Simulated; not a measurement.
A series of calculations on CH6BOSi

### Relaxation

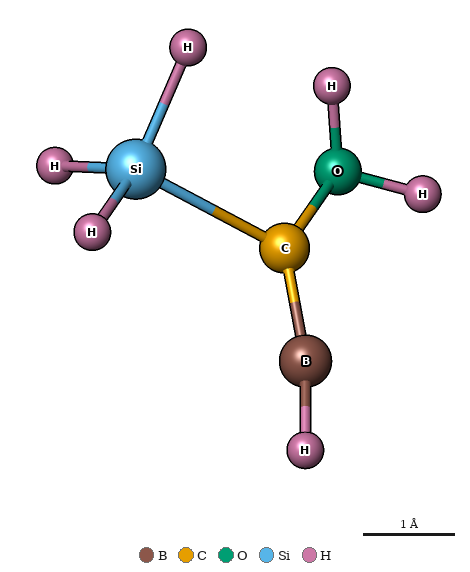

CH$_{6}$BOSi (charge +1), before the relaxation. A ball-and-stick model, seen at a tilt.

The run was meant to prepare an end point of a later path (torsion) calculation, from a guessed geometry; whether the relaxed structure still is that end point isn't judged here.

These are results of RKS PBE0-D4/STO-3G, not measurements.

Input file:
```yaml
crystal:
  periodic: [false, false, false]
  atoms:
    - { symbol: B, position_ang: [-0.72791, 0.79398, -1.44403] }
    - { symbol: C, position_ang: [0.06397, 0.4681, -0.36934] }
    - { symbol: O, position_ang: [1.25848, 1.00117, 0.28232] }
    - { symbol: Si, position_ang: [-0.62817, -1.02612, 0.71096] }
    - { symbol: H, position_ang: [-1.51453, 0.86883, -2.2689] }
    - { symbol: H, position_ang: [1.77539, 1.54152, -0.34941] }
    - { symbol: H, position_ang: [1.79862, 0.25247, 0.62027] }
    - { symbol: H, position_ang: [-1.67038, -1.71788, -0.0184] }
    - { symbol: H, position_ang: [-0.99798, -0.41381, 1.98351] }
    - { symbol: H, position_ang: [0.64251, -1.76824, 0.85303] }
total_charge: 1
basis:
  gaussian: { orbitals: STO-3G }
hamiltonian:
  xc: pbe0
  dispersion: d4
relax:
  f_tol: 0.015
  max_steps: 40
output:
  orbitals: {}
```

Command:
```bash
dft run input.yaml --threads 1 --pin off --max-ram 2048MiB --backend cpu --events-out ev --progress --plain --runs-dir out
```

> Where does the relaxation end?

After 12 accepted moves (15 points after the start) the energy has fallen by 28.9 kJ/mol. Largest force component: 2.2 eV/Å at the start, 0.0048 eV/Å at the end. The line search rejected the trial steps at points 4, 7, 14 of the run, counted from 0. The largest move after the best rigid fit is that of H7, 0.62 Å. By element the largest moves are H 0.62 Å, B 0.19 Å, C 0.17 Å, Si 0.07 Å, O 0.05 Å. Near-neighbour distances that change, for instance: C2–Si4 1.969 → 1.887 Å, O3–H6 0.979 → 1.017 Å, Si4–H10 1.478 → 1.445 Å, B1–H5 1.142 → 1.166 Å. Among the angles between lasting bonds that change: C2–Si4–H10 97.6° → 106.8°, B1–C2–O3 137.2° → 129.3°, O3–C2–Si4 108.6° → 116.3°. Among other motions, groups turn about C2–O3 by about 35°. The run took about 30 core-seconds on a shared host.

History of the run:

```tsv
step	E − E(0), kJ/mol	largest force component, eV/Å	note
0	0.00	2.1681	
1	-22.22	0.7790	
2	-25.81	0.4107	
3	-27.62	0.3352	
4	-27.54	0.3371	rejected
5	-28.24	0.0561	
6	-28.56	0.0494	
7	-28.39	0.3891	rejected
8	-28.72	0.0490	
9	-28.76	0.1764	
10	-28.82	0.0649	
11	-28.86	0.0182	
12	-28.87	0.0383	
13	-28.88	0.0187	
14	-28.88	0.0202	rejected
15	-28.88	0.0048
```

The structure at the end:

```xyz
10

B    -0.6145    0.6430   -1.3980
C     0.1029    0.3361   -0.2733
O     1.3117    0.9972    0.2802
Si   -0.6484   -1.0438    0.7715
H    -1.3369    0.7801   -2.3033
H     1.4921    1.8986   -0.1538
H     2.1475    0.4294    0.1425
H    -1.7807   -1.4908   -0.0077
H    -1.0361   -0.4808    2.0440
H     0.3625   -2.0692    0.8978
```

After the run, drawn alike:

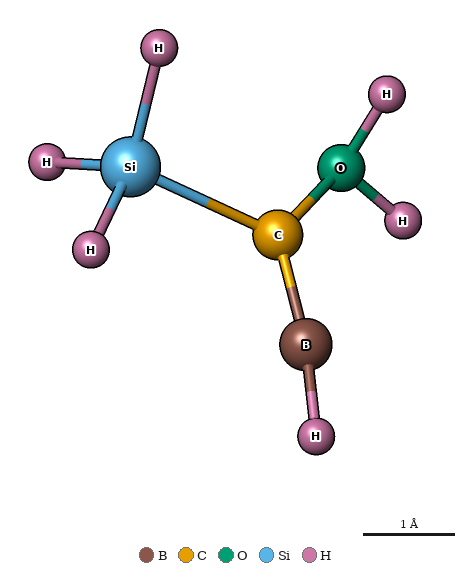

Limits of the set-up: STO-3G is a minimal basis, so the numbers are rough.

### Relaxation

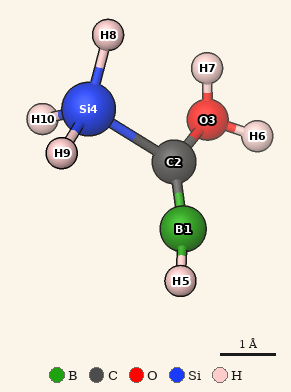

Starting structure of CH₆BOSi (charge +1). The picture is a ball-and-stick view, seen at a tilt.

The run was meant to prepare an end point of a later path (torsion) calculation, from a guessed geometry; whether the relaxed structure still is that end point isn't judged here.

The calculation used RKS PBE0-D4/STO-3G.

Input
```yaml
crystal:
  periodic: [false, false, false]
  atoms:
    - { symbol: B, position_ang: [-0.72791, 0.79398, -1.44403] }
    - { symbol: C, position_ang: [0.06397, 0.4681, -0.36934] }
    - { symbol: O, position_ang: [1.25848, 1.00117, 0.28232] }
    - { symbol: Si, position_ang: [-0.62817, -1.02612, 0.71096] }
    - { symbol: H, position_ang: [-1.51453, 0.86883, -2.2689] }
    - { symbol: H, position_ang: [1.77539, 1.54152, -0.34941] }
    - { symbol: H, position_ang: [1.79862, 0.25247, 0.62027] }
    - { symbol: H, position_ang: [0.44192, -1.95612, 1.00541] }
    - { symbol: H, position_ang: [-1.76184, -1.53425, -0.05563] }
    - { symbol: H, position_ang: [-1.10681, -0.22945, 1.86064] }
total_charge: 1
basis:
  gaussian: { orbitals: STO-3G }
hamiltonian:
  xc: pbe0
  dispersion: d4
relax:
  f_tol: 0.015
  max_steps: 40
```

Run as
```bash
dft run input.yaml --threads 1 --pin off --max-ram 2048MiB --backend cpu --events-out ev --progress --plain --runs-dir out
```

What does the optimiser find from here?

Answer. The energy falls by 0.391 eV in 10 accepted moves (13 points after the start). Largest force component: 2 eV/Å at the start, 0.011 eV/Å at the end. The line search rejected the trial steps at points 4, 7, 12 of the run, counted from 0. The atom that moves furthest after the best rigid fit is H7 (0.54 Å). Largest moves by element: H 0.54 Å, B 0.19 Å, C 0.15 Å, Si 0.14 Å, O 0.05 Å. Some distances before and after: C2–Si4 1.969 → 1.887 Å, O3–H6 0.979 → 1.017 Å, Si4–H10 1.478 → 1.445 Å, B1–H5 1.142 → 1.166 Å. Bond angles that change, for instance: C2–Si4–H10 97.6° → 108.0°, B1–C2–O3 137.2° → 129.2°, O3–C2–Si4 108.6° → 116.3°. Among other motions, groups turn about C2–O3 by about 35°.

History of the run:

```json
{"step": "0", "E − E(0), eV": "0.0000", "largest force component, eV/Å": "2.0219", "note": ""}
{"step": "1", "E − E(0), eV": "-0.2934", "largest force component, eV/Å": "0.8451", "note": ""}
{"step": "2", "E − E(0), eV": "-0.3579", "largest force component, eV/Å": "0.3175", "note": ""}
{"step": "3", "E − E(0), eV": "-0.3747", "largest force component, eV/Å": "0.3637", "note": ""}
{"step": "4", "E − E(0), eV": "-0.3624", "largest force component, eV/Å": "1.2462", "note": "rejected"}
{"step": "5", "E − E(0), eV": "-0.3861", "largest force component, eV/Å": "0.1329", "note": ""}
{"step": "6", "E − E(0), eV": "-0.3895", "largest force component, eV/Å": "0.0438", "note": ""}
{"step": "7", "E − E(0), eV": "-0.3874", "largest force component, eV/Å": "0.4109", "note": "rejected"}
{"step": "8", "E − E(0), eV": "-0.3900", "largest force component, eV/Å": "0.1432", "note": ""}
{"step": "9", "E − E(0), eV": "-0.3908", "largest force component, eV/Å": "0.0646", "note": ""}
{"step": "10", "E − E(0), eV": "-0.3909", "largest force component, eV/Å": "0.0601", "note": ""}
{"step": "11", "E − E(0), eV": "-0.3911", "largest force component, eV/Å": "0.0374", "note": ""}
{"step": "12", "E − E(0), eV": "-0.3911", "largest force component, eV/Å": "0.0486", "note": "rejected"}
{"step": "13", "E − E(0), eV": "-0.3912", "largest force component, eV/Å": "0.0106", "note": ""}
```

Final geometry:

```xyz
10

B    -0.6039    0.6527   -1.4266
C     0.0791    0.3444   -0.2808
O     1.3013    0.9733    0.2810
Si   -0.7431   -0.9801    0.7821
H    -1.3024    0.7963   -2.3493
H     1.5369    1.8454   -0.1856
H     2.1130    0.3620    0.1930
H     0.2263   -2.0389    0.9513
H    -1.8779   -1.4036   -0.0064
H    -1.1302   -0.3713    2.0337
```

The end point in the same view:

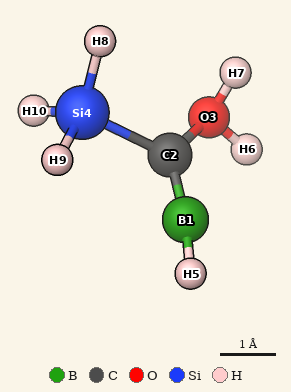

Limits of the set-up: STO-3G is a minimal basis, so the numbers are rough.

### Path

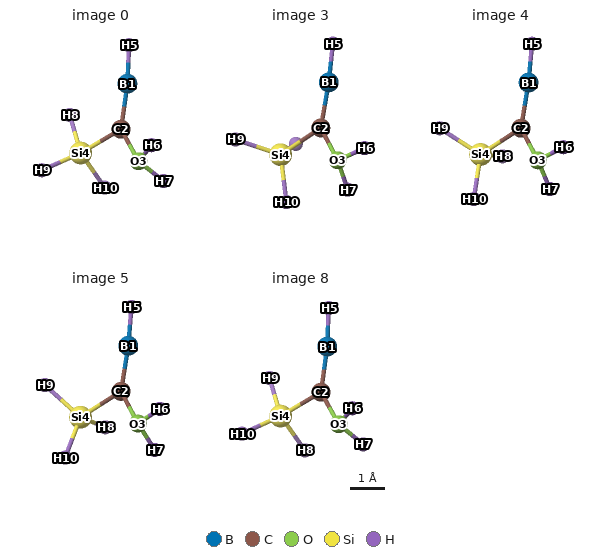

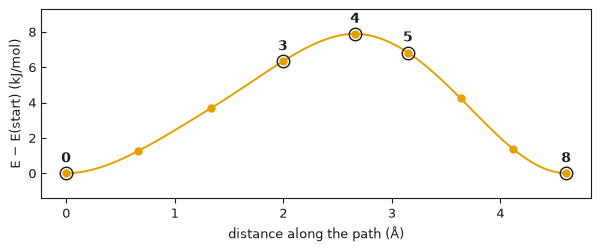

NEB run on CH$_{6}$BOSi (charge +1). Images are numbered from 0 (start) to 8 (end). The picture is a ball-and-stick view, seen from a free direction.

Computed with RKS PBE0-D4/STO-3G. Settings: 7 movable images; climbing image; force threshold 0.05 eV/Å; iteration limit 60; starting path through a guess of the saddle point.

**Describe the mechanism and the energy profile.**

The motion is a rotation about the C2–Si4 bond by about 120°. No bond forms or breaks between the ends. Among the angles between lasting bonds that change up to the highest image: B1–C2–Si4 114.2° → 120.7°, C2–Si4–H8 103.9° → 108.3°. The barrier is about 7.9 kJ/mol in both directions, with image 4 at the top; the ends have the same energy. The band converged in 9 iterations. The largest component of the band force went from 4.3 to 0.03 eV/Å. The climbing image converged on the top of the path. Its vibrational analysis gives 2 imaginary modes over 30i cm⁻¹, so it isn't confirmed as a transition state.

Limits of the set-up: STO-3G is a minimal basis, so the numbers are rough.

The run took of the order of 110 core-seconds on a shared host.
